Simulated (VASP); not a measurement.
# 2H-MoSSe monolayer: relaxation and electronic structure, part 3 of 3

Aim: model 2H-MoSSe monolayer by a slab and find how far its highest filled level lies below the vacuum.

VASP 6.6.1; PBE with D3(BJ), no spin polarisation; plane waves and PAW (Se, Mo, S).

So far. Step 3 (Potential and states of the slab): The vacuum level lies 5.99 eV above the highest filled level at the upper face; the two faces differ by 0.75 eV, the step that the slab's dipole of 0.037 e·Å makes. Step 4 (The slab in a field, field -0.1): Energy at zero smearing: -21.84096 eV.

## 5. The slab in a field, field 0.1

The input, INCAR:

```
SYSTEM = MoSeS
PREC = Normal
ENCUT = 340
EDIFF = 1E-06
NELM = 120
ISMEAR = -1
SIGMA = 0.05
LREAL = .FALSE.
ALGO = Fast
GGA = PE
IVDW = 12
NBANDS = 15
LORBIT = 11
LWAVE = .FALSE.
LCHARG = .FALSE.
KPAR = 2
IDIPOL = 3
LDIPOL = .TRUE.
DIPOL = 0.5 0.5 0.502
EFIELD = 0.1
LVHAR = .TRUE.
```

The input, POSCAR:

```
MoSeS
1.0
    3.2153530674      0.0000000000      0.0000000000
   -1.6076765337      2.7845774385      0.0000000000
    0.0000000000      0.0000000000     21.3930713782
Se Mo S
1 1 1
Direct
    0.3333333333      0.6666666667      0.4244974201
    0.0000000000      0.0000000000      0.5044786957
    0.3333333333      0.6666666667      0.5762540718
```

The input, KPOINTS:

```
Automatic mesh
0
Gamma
12 12 1
0 0 0
```

PAW data sets: Se, Mo and S (PBE family, release 64).

Started as:

```
$ mpirun -np 2 vasp_std
```

Log:

```text
[... set-up lines as in an earlier step ...]
 entering main loop
       N       E                     dE             d eps       ncg     rms          rms(c)
DAV:   1     0.107938188695E+03    0.10794E+03   -0.50882E+03   578   0.638E+02
DAV:   2    -0.111077519569E+02   -0.11905E+03   -0.11104E+03   871   0.155E+02
DAV:   3    -0.220012803399E+02   -0.10894E+02   -0.10764E+02   766   0.577E+01
DAV:   4    -0.222044082787E+02   -0.20313E+00   -0.20247E+00   755   0.939E+00
DAV:   5    -0.222093398471E+02   -0.49316E-02   -0.49306E-02   795   0.137E+00    0.223E+01
RMM:   6    -0.211865993978E+02    0.10227E+01   -0.34900E+00   632   0.987E+00    0.742E+00
RMM:   7    -0.209883956312E+02    0.19820E+00   -0.97142E-01   621   0.577E+00    0.627E+00
RMM:   8    -0.208569317891E+02    0.13146E+00   -0.54290E-01   644   0.431E+00    0.114E+00
RMM:   9    -0.208485445316E+02    0.83873E-02   -0.67187E-02   690   0.192E+00    0.334E-01
RMM:  10    -0.208462176208E+02    0.23269E-02   -0.11176E-02   672   0.663E-01    0.193E-01
RMM:  11    -0.208455860513E+02    0.63157E-03   -0.27663E-03   688   0.326E-01    0.980E-02
RMM:  12    -0.208456759857E+02   -0.89934E-04   -0.73884E-04   745   0.152E-01    0.460E-02
RMM:  13    -0.208458507537E+02   -0.17477E-03   -0.39057E-04   686   0.104E-01    0.573E-02
RMM:  14    -0.208458817443E+02   -0.30991E-04   -0.69318E-05   704   0.497E-02    0.231E-02
RMM:  15    -0.208461501650E+02   -0.26842E-03   -0.10976E-04   699   0.512E-02    0.187E-02
RMM:  16    -0.208462694786E+02   -0.11931E-03   -0.42242E-05   702   0.316E-02    0.147E-02
RMM:  17    -0.208463272907E+02   -0.57812E-04   -0.10108E-05   668   0.176E-02    0.481E-03
RMM:  18    -0.208463610544E+02   -0.33764E-04   -0.38561E-06   585   0.988E-03    0.300E-03
RMM:  19    -0.208463777888E+02   -0.16734E-04   -0.15535E-06   494   0.663E-03    0.172E-03
RMM:  20    -0.208463825727E+02   -0.47839E-05   -0.48212E-07   474   0.370E-03    0.156E-03
RMM:  21    -0.208463839369E+02   -0.13642E-05   -0.19754E-07   406   0.235E-03    0.513E-04
RMM:  22    -0.208463844759E+02   -0.53896E-06   -0.48461E-08   263   0.130E-03
   1 F= -.21848419E+02 E0= -.21848419E+02  d E =-.649636E-08
```

Elapsed: 9 s, on 2 MPI ranks of AMD EPYC 9R14 (Zen 4), shared host; peak memory 0.32 GiB; 17 s of CPU time.

Parts of OUTCAR (step 5):

```text
   NELECT =      18.0000    total number of electrons

 dipolmoment           0.000000      0.000000      0.063806 electrons x Angstroem

 E-fermi :  -1.6854

 k-point     1 :       0.0000    0.0000    0.0000
  band No.  band energies     occupation
    ...
      5      -4.9176      2.00000
      6      -4.4849      2.00000
      7      -3.6379      2.00000
      8      -3.6379      2.00000
      9      -2.6239      2.00000
     10       0.3965      0.00000
     11       0.3965      0.00000
     12       0.7335      0.00000
     13       0.7335      0.00000
     14       2.4284      0.00000
    ...

 Edisp (eV)   -1.00203

  Total      -0.08042    -0.08042    -0.12856     0.00000    -0.00000     0.00000
  in kB      -0.67271    -0.67271    -1.07534     0.00000    -0.00000     0.00000
  external pressure =       -0.81 kB  Pullay stress =        0.00 kB

 POSITION                                       TOTAL-FORCE (eV/Angst)
 -----------------------------------------------------------------------------------
     -0.00000      1.85638      9.08130         0.000000      0.000000      0.008514
      0.00000      0.00000     10.79235        -0.000000     -0.000000      0.008798
     -0.00000      1.85638     12.32784        -0.000000     -0.000000     -0.017312
 -----------------------------------------------------------------------------------
    total drift:                                0.000001     -0.000003      0.000279

  FREE ENERGIE OF THE ION-ELECTRON SYSTEM (eV)
  ---------------------------------------------------
  free  energy   TOTEN  =       -21.8484189281 eV

  energy  without entropy=      -21.8484189216  energy(sigma->0) =      -21.84841892

 vacuum level on the upper side and lower side of the slab         2.722         3.483

[... 8 parts as in an earlier step ...]

[... 9 further parts left out ...]
```

This step gave:

```
electronic cycles              : 22
free energy (TOTEN)            : -21.85 eV
Fermi energy                   : -1.685 eV
dipole moment                  : 0, 0, 0.06381 e·Å
gap on the k-mesh              : 1.673 eV
least direct gap on the k-mesh : 1.673 eV
```

The planar average of the electrostatic potential oscillates, so the rows of the table below give means over windows of 2 Å about each position, cut where the curve ends. Its maxima inside the range that stand out by 2 % of the span (Å: eV): 10.0: -5.08, 11.5: -5.71, 14.7: 5.00. Its minima: 9.2: -11.6, 10.8: -8.70, 12.3: -14.4.

Zero at the Fermi level. Planar average of the electrostatic potential against height; means over each step:

```
height (Å)  planar average of the electrostatic potential (eV)
         0                                                5.09
         2                                                5.01
         4                                                4.81
         6                                                4.59
         8                                              -0.724
        10                                               -8.33
        12                                               -8.99
        14                                                4.11
        16                                                4.90
        18                                                4.70
        20                                                4.50
```

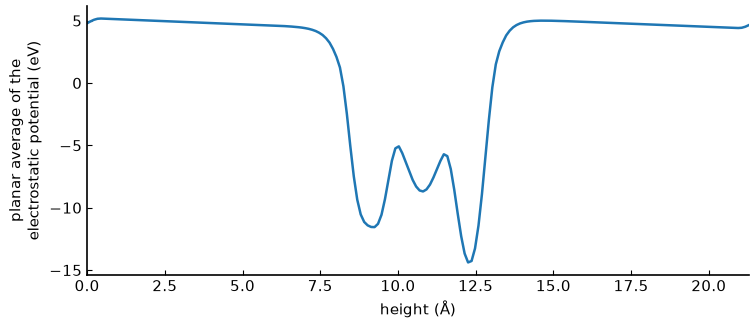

Planar average of the electrostatic potential against height.

Energy at zero smearing: -21.84842 eV.

## 6. Putting the energies together

This step: slab, PBE + D3(BJ); plane waves and PAW (VASP 6.6.1).

This step runs nothing: it gathers the runs above.

Numbers from this step:

| Property | Result |
| --- | --- |
| polarisability per area of the slab or monolayer | 0.4261 Å |
| ionisation potential at the upper face | 5.987 eV |

VASP counts both for electrons: a positive EFIELD is a field along -c, and a positive dipole, in electrons times A, points along -c. Field, by row:

```
EFIELD (eV/Å)  dipole along z (e Å)  energy change (eV)
         -0.1               0.01082            0.002402
            0               0.03731                   0
          0.1               0.06381           -0.005055
```

The polarisability is the slope of the dipole against the field, as a volume for each unit of area.

## 7. Slab, bad settings

This step: PBE with D3(BJ), no spin polarisation; plane waves and PAW (Se, Mo, S) (VASP 6.6.1).

As a lesson, the run is repeated with a fault in its input.

INCAR: that of step 5 with these lines changed.

```diff
@@ -4,3 +4,3 @@
 EDIFF = 1E-06
-NELM = 120
+NELM = 84
 ISMEAR = -1
@@ -19,3 +19,3 @@
 DIPOL = 0.5 0.5 0.502
-EFIELD = 0.1
 LVHAR = .TRUE.
+LVACPOTAV = .TRUE.
```

POSCAR is that of step 5.

The input, KPOINTS:

```
Automatic mesh
0
Gamma
1 1 1
0 0 0
```

Started as:

```
$ mpirun -np 2 vasp_gam
```

Log:

```text
[... set-up lines as in an earlier step ...]
 entering main loop
       N       E                     dE             d eps       ncg     rms          rms(c)
DAV:   1     0.110909843005E+03    0.11091E+03   -0.44865E+03    30   0.557E+02
DAV:   2    -0.360142891609E+00   -0.11127E+03   -0.83451E+02    44   0.180E+02
DAV:   3    -0.139866588332E+02   -0.13627E+02   -0.13322E+02    45   0.655E+01
DAV:   4    -0.142152409608E+02   -0.22858E+00   -0.21697E+00    44   0.857E+00
DAV:   5    -0.142230761912E+02   -0.78352E-02   -0.78264E-02    30   0.169E+00    0.158E+01
RMM:   6    -0.136572319078E+02    0.56584E+00   -0.39204E+00    34   0.814E+00    0.123E+01
RMM:   7    -0.133512402332E+02    0.30599E+00   -0.28564E+00    34   0.928E+00    0.497E+00
RMM:   8    -0.127017264736E+02    0.64951E+00   -0.84189E-01    34   0.559E+00    0.152E+00
RMM:   9    -0.127141784184E+02   -0.12452E-01   -0.15309E-01    35   0.273E+00    0.132E+00
RMM:  10    -0.127057385130E+02    0.84399E-02   -0.33843E-02    34   0.146E+00    0.290E-01
RMM:  11    -0.127024282840E+02    0.33102E-02   -0.85210E-03    35   0.577E-01    0.124E-01
RMM:  12    -0.127022166219E+02    0.21166E-03   -0.26648E-03    38   0.285E-01    0.737E-02
RMM:  13    -0.127022256768E+02   -0.90549E-05   -0.17831E-03    34   0.204E-01    0.716E-02
RMM:  14    -0.127024416151E+02   -0.21594E-03   -0.28162E-04    35   0.114E-01    0.213E-02
RMM:  15    -0.127027340272E+02   -0.29241E-03   -0.36828E-04    39   0.838E-02    0.175E-02
RMM:  16    -0.127028258658E+02   -0.91839E-04   -0.67153E-05    38   0.356E-02    0.138E-02
RMM:  17    -0.127029990363E+02   -0.17317E-03   -0.80406E-05    36   0.330E-02    0.407E-03
RMM:  18    -0.127030304101E+02   -0.31374E-04   -0.12487E-05    29   0.130E-02    0.371E-03
RMM:  19    -0.127030482473E+02   -0.17837E-04   -0.50606E-06    24   0.824E-03    0.315E-03
RMM:  20    -0.127030559698E+02   -0.77225E-05   -0.46075E-06    24   0.747E-03    0.164E-03
RMM:  21    -0.127030574171E+02   -0.14474E-05   -0.37747E-07    21   0.357E-03    0.690E-04
RMM:  22    -0.127030572273E+02    0.18985E-06   -0.42036E-07    17   0.254E-03
 [... a notice as in an earlier step ...]

   1 F= -.13705092E+02 E0= -.13705092E+02  d E =-.233357E-09
```

The job ended after 3 s (2 MPI ranks; peak memory 0.25 GiB).

OUTCAR, selected parts (step 7):

```text
   k-points           NKPTS =      1   k-points in BZ     NKDIM =      1   number of bands    NBANDS=     15

   NELECT =      18.0000    total number of electrons

 dipolmoment           0.000000      0.000000      0.057343 electrons x Angstroem

 E-fermi :  -1.6042

 k-point     1 :       0.0000    0.0000    0.0000
  band No.  band energies     occupation
    ...
      5      -5.2720      2.00000
      6      -5.2720      2.00000
      7      -4.2587      2.00000
      8      -4.2587      2.00000
      9      -2.7872      2.00000
     10      -0.3714      0.00000
     11      -0.3714      0.00000
     12      -0.1714      0.00000
     13      -0.1714      0.00000
     14       1.8748      0.00000
    ...

 Edisp (eV)   -1.00203

  Total       9.79685     9.79685    -8.55137     0.00000     0.00000     0.00000
  in kB      81.94754    81.94754   -71.52947     0.00000     0.00000     0.00000
  external pressure =       30.79 kB  Pullay stress =        0.00 kB

 POSITION                                       TOTAL-FORCE (eV/Angst)
 -----------------------------------------------------------------------------------
     -0.00000      1.85638      9.08130         0.000000      0.000000      2.666875
      0.00000      0.00000     10.79235        -0.000000      0.000000     -0.120832
     -0.00000      1.85638     12.32784         0.000000     -0.000000     -2.546043
 -----------------------------------------------------------------------------------
    total drift:                               -0.000001     -0.000007      0.001280

  FREE ENERGIE OF THE ION-ELECTRON SYSTEM (eV)
  ---------------------------------------------------
  free  energy   TOTEN  =       -13.7050916796 eV

  energy  without entropy=      -13.7050916793  energy(sigma->0) =      -13.70509168

 vacuum level on the upper side and lower side of the slab         4.210         3.050

[... 6 parts as in an earlier step ...]

[... 5 further parts left out ...]
```

The fault in the input: one k point for a small cell. The run ended without an error; the comparison shows what it cost.

Against the run that it repeats, NBANDS also differs.

The two runs compared:

```
                    quantity  this run  the run it repeats  difference
energy at zero smearing (eV)   -13.705             -21.843        8.14
    free energy (TOTEN) (eV)   -13.705             -21.843        8.14
           Fermi energy (eV)   -1.6042             -1.6912      0.0870
      gap on the k-mesh (eV)    2.4158              1.6734       0.742
           electronic cycles        22                  21           1
```

The two runs differ clearly in the free energy (TOTEN): -13.7 eV against -21.8 eV.

The energy is off by more than 1 eV an atom and means nothing for this system.

## 8. Outcome

| Item | Value |
| --- | --- |
| ionisation potential of the clean slab | 5.99 eV |
| polarisability per area of the slab or monolayer | 0.426 Å |

The ionisation potential is 5.99 eV at the upper face and 5.23 eV at the lower. The atom that ends on top (S) moved inwards by 0.07 Å, counted from the mean of all atoms. Semilocal band edges put the ionisation potential too low and the gap too small. The slab has a gap, so the level below the vacuum is counted from the highest filled level.

[Lines on the potential files, build, host, timing and source positions are cut from VASP's logs without a mark.]

[Logs are printed without paths, hosts, clocks, repeated set-up lines and the standing remarks that a program may print on its own settings, such as how far it seeks lower states.]

[Hosts, paths, dates, database ids (printed as entryN), source tags and the programs' standing remarks are cut or masked in the printed files.]

[Runs that stopped without an error message from VASP are left out.]

[In band tables of VASP the shares of atoms and orbitals are scaled to a sum of 1 inside the atoms' spheres.]
